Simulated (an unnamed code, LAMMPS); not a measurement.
The Lowdin charge (valence less population) computed for liquid (Rb,Na,Cs)Cl at 1400 K.

Computed with the unnamed code: Kohn-Sham DFT, r2SCAN, PAW (set soft_2), plane waves. Settings: cutoff 500 eV, 1×1×1 k-mesh, Fermi-Dirac occupations, smearing width 0.121 eV, threads 4, outputs asked (dos, eigenvalues, forces, populations, stress), repeats 1×1×1. One k-point samples the zone, so gaps and level spacings can miss the band edges. The program's warnings: gemm arenas ram narrowed. The pressure of a single frame lacks the kinetic term. No spin–orbit coupling is included, so levels derived from the heavy atoms are approximate.

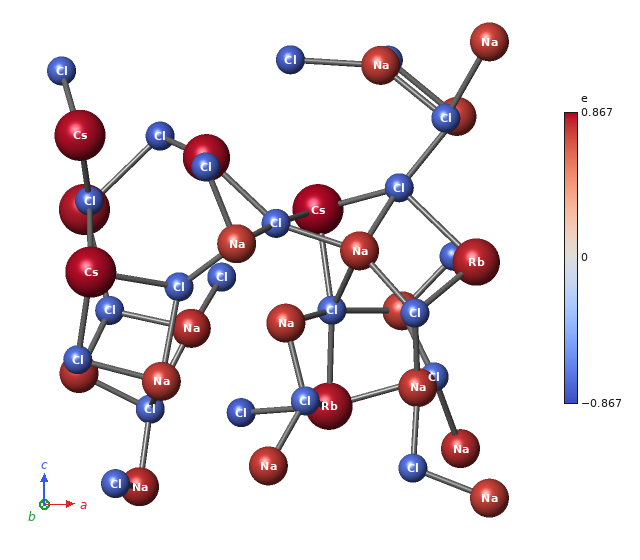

Atoms coloured by Lowdin charge (valence less population). Drawn is a slice 7 Å thick, seen along the normal of the ac plane.

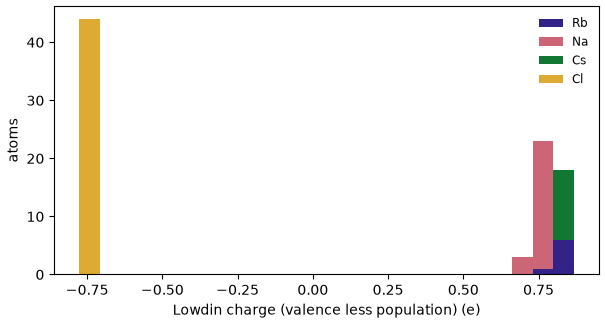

Lowdin charge (valence less population) as a stacked histogram.

Read off the main features.

Of the Lowdin charge (valence less population) by atom, the largest in size is 0.867 e, on Cs42; means by element: Rb 0.826, Na 0.753, Cs 0.853, Cl -0.736. Electrons move towards the most electronegative element, Cl, which turns negative.

Wall times in the study that this comes from, which may hold more runs than are used here (Cs12Rb7Na25Cl44, 88 atoms), on shared hosts:

| program | run | level | k-mesh | cutoff | hardware | wall time |
| --- | --- | --- | --- | --- | --- | --- |
| unnamed code | SCF and DOS | r2SCAN | 1×1×1 | 500 eV | 4 threads of Arm Neoverse V2 | 3.1 min |

[Hosts, paths, dates, database ids (printed as entryN), source tags and the programs' standing remarks are cut or masked in the printed files.]
